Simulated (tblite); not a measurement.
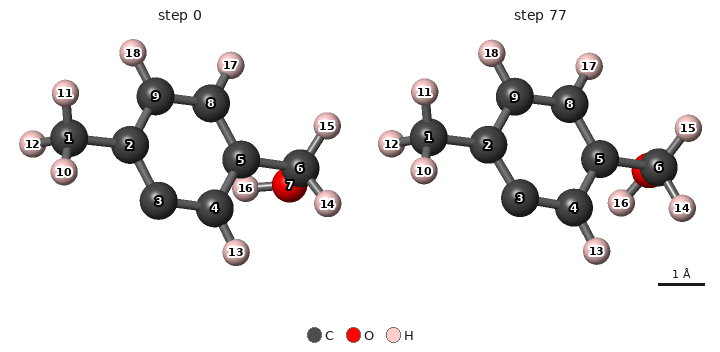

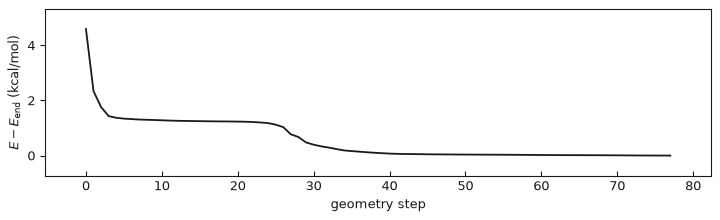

First and last geometry of a relaxation of C8H9O (multiplicity 2), with the history of the run. A ball-and-stick model, seen at a tilt.

Level of theory: GFN2-xTB geometry optimisation, gas phase (tblite). 

> Read the history and describe the run.

It converged. The atom that moves furthest after the best rigid fit is H16 (0.49 Å). Largest moves by element: H 0.49 Å, O 0.32 Å, C 0.07 Å. Near-neighbour distances that change, for instance: C3–C4 1.407 → 1.360 Å, C5–C8 1.406 → 1.388 Å, C8–C9 1.397 → 1.381 Å, C1–C2 1.513 → 1.498 Å. Bond angles that change, for instance: C2–C3–C4 120.3° → 125.9°, C3–C2–C9 120.1° → 115.5°, C1–C2–C3 119.4° → 123.3°. Among other motions, torsion angles change about C6–O7 by about 55°. The energy falls by 4.59 kcal/mol in 77 geometry steps. The run took 0.54 s on 1 thread of AMD EPYC 7B13, on a shared host.
